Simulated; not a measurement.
## Electronic structure of CH4O···H4NSi (doublet) in real space

```xyz
12

H    -1.2025    0.1184   -0.1855
N    -0.2256   -0.9659    1.1225
Si    1.2891   -0.2894    1.7008
O    -1.4991    0.8110   -0.7964
C    -0.8481    0.6139   -2.0225
H    -0.5719   -1.7460    1.6829
H     1.8337    0.6065    0.6570
H     0.9764    0.4827    2.9354
H     2.2713   -1.3600    2.0257
H     0.2467    0.6470   -1.9294
H    -1.1210   -0.3388   -2.4967
H    -1.1491    1.4204   -2.6940
```

The product side of a reaction path; geometry: PBE0-D4/def2-TZVP.

Method: UKS PBE0-D4/def2-TZVPP.

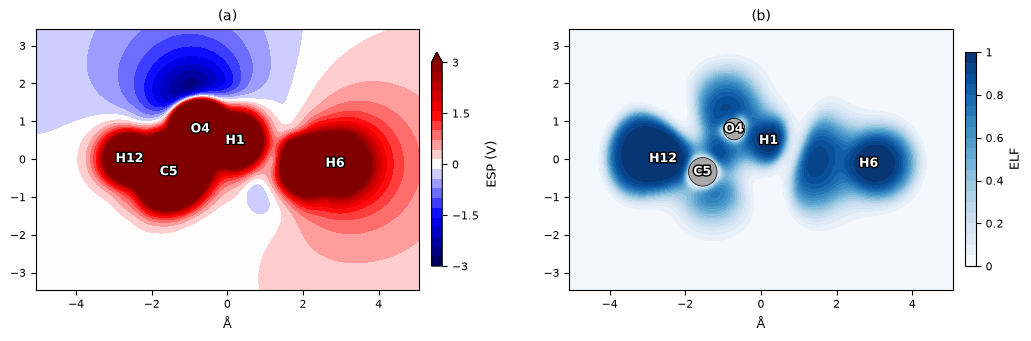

Figure 1. (a) molecular electrostatic potential; (b) electron localisation function on the plane of atoms O4, C5 and H12. Grey discs cover the atomic cores in the ELF map.

Q: Read the bonding off the picture.

A:
- Atoms in the plane: H, O and C.
- C–O (1.40 Å): the ELF peaks at about 0.90 between the atoms, as expected for a polar covalent bond.
- O–H (0.97 Å): the ELF climbs to about 1 towards the hydrogen, as it does in any bond to H: a covalent bond by its length.
- C–H (1.09 Å): the ELF climbs to about 1 towards the hydrogen (a covalent bond by its length).
- The ELF also peaks beside N2 and O4, away from the bonds: non-bonding electrons, paired or unpaired.
- Outside the dense part of the complex the potential is most negative (−2.5 V) near O4.

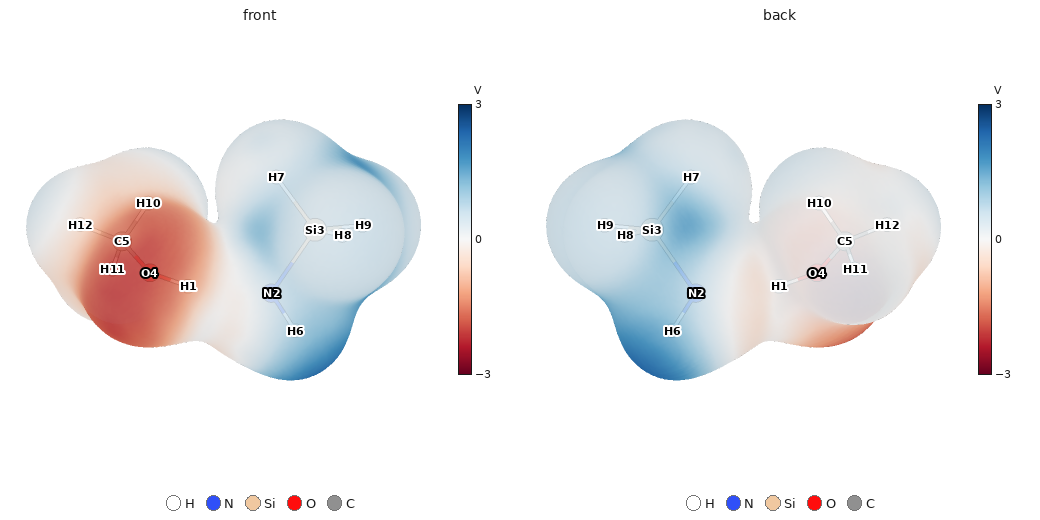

Figure 2. The molecular electrostatic potential painted on the density surface at 0.002 e/bohr³, seen from the front and from behind; red is negative and blue positive.

Q: Describe the electrostatic potential map.

A: The most negative region (about −2.0 V) lies over O4, the most positive (about +2.2 V) over H6. O4 is a likely acceptor of a hydrogen bond.

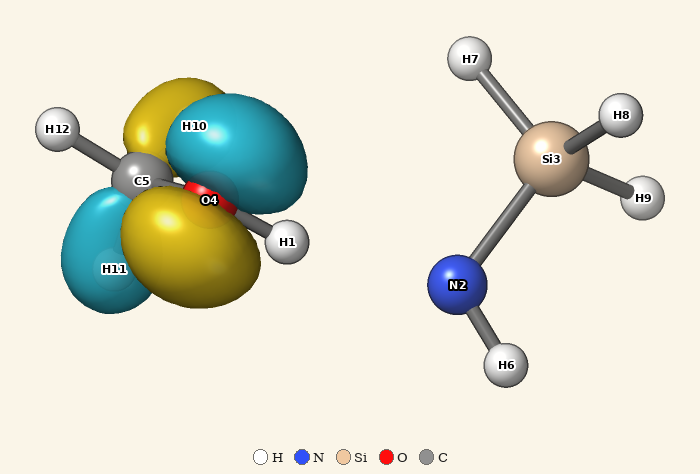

Figure 3. The HOMO (β) at ±0.2 Å⁻³ᐟ² (yellow and cyan are the two phases), seen at a tilt.

Q: Where does this orbital lie, and at what energy?

A: Its weight (Hirshfeld) is mainly on O4 (about 65 %), C5 (about 15 %), H11 (about 10 %) and H10 (about 5 %); largely a lone pair of O4. Its energy is −7.20 eV.

The PBE0-D4/def2-TZVPP run behind this (12 atoms in its input) took 1.4 s on 8 threads of AMD EPYC 9R45. Command: `dft run in.yaml --threads 8 --pin off --events-out ev --progress --plain --max-ram 19148MiB`. The host was shared, so the time is rough. The program was a development build.
